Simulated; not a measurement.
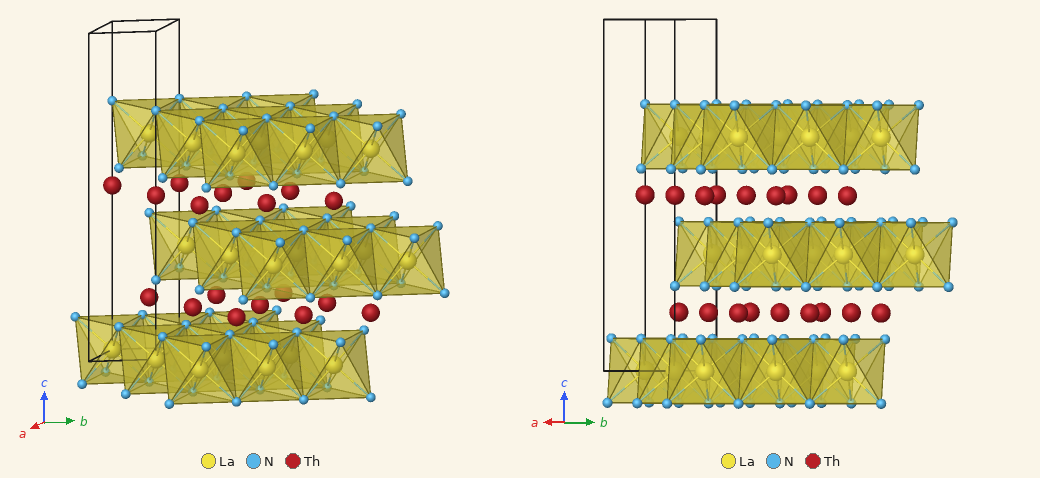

Polyhedra are drawn about La (bonds: La–N below 3 Å); other atoms are plain spheres. Two views of the same piece.

The compound is LaThN2 (space group R-3m, No. 166), taken as the end point of a relaxation at fixed volume with DFT PBEsol, scalar-relativistic, plane waves, PAW.

Sharing among the drawn polyhedra:

```
site       polyhedron  corner-sharing neighbours  edge-sharing  face-sharing  bond (Å)
  La  LaN6 octahedron                          0             6             0      2.68
```

They form layers of edge-sharing octahedra parallel to (001). Their corner atoms also have Th as close neighbours (those links are not drawn).

The PBEsol fixed-volume relaxation behind this (4 atoms in its input) took 17 s on 4 threads (processor not recorded). The program was a development build.
